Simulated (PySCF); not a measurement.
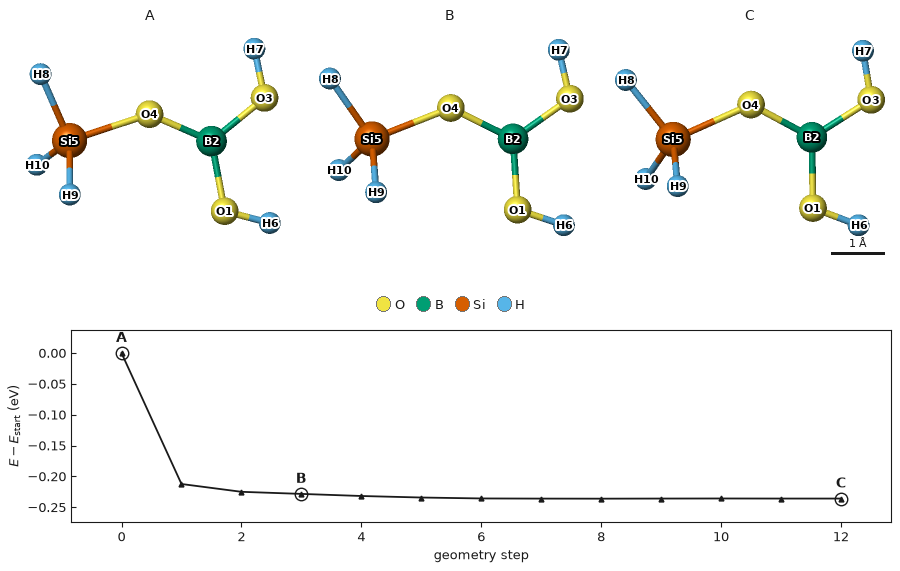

Frames of a relaxation of BSiH₅O₃, marked on the history of the run. The picture is a ball-and-stick view, seen at a tilt.

The start comes from GFN2-xTB. Its atoms were then displaced at random by about 0.01 Å.

Computed with PBE0-D3(BJ)/def2-SVP geometry optimisation, gas phase in PySCF. 

Question: Describe the path.

Answer: The largest move after the best rigid fit is that of H8, 0.35 Å. Largest moves by element: H 0.35 Å, O 0.27 Å, B 0.08 Å, Si 0.07 Å. Among the contacts that change: Si5–H10 1.443 → 1.491 Å, O1–H6 0.918 → 0.962 Å, B2–O4 1.327 → 1.366 Å, O4–Si5 1.655 → 1.674 Å. Bond angles that change, for instance: B2–O4–Si5 139.2° → 129.0°, O4–Si5–H8 99.0° → 106.3°, B2–O3–H7 116.7° → 111.2°. Over 12 geometry steps the energy falls by 0.236 eV. The run took 45 s on 1 thread of Arm Neoverse V1 (shared host). From step 0 to 3: H8 moves most (0.22 Å), energy −0.228 eV. From step 3 to 12: H10 moves most (0.22 Å), energy −0.008 eV.

```csv
step,"E − E(0), eV"
0,0.0000
1,-0.2122
2,-0.2249
3,-0.2283
4,-0.2317
5,-0.2342
6,-0.2357
7,-0.2359
8,-0.2360
9,-0.2358
10,-0.2357
11,-0.2358
12,-0.2358
```
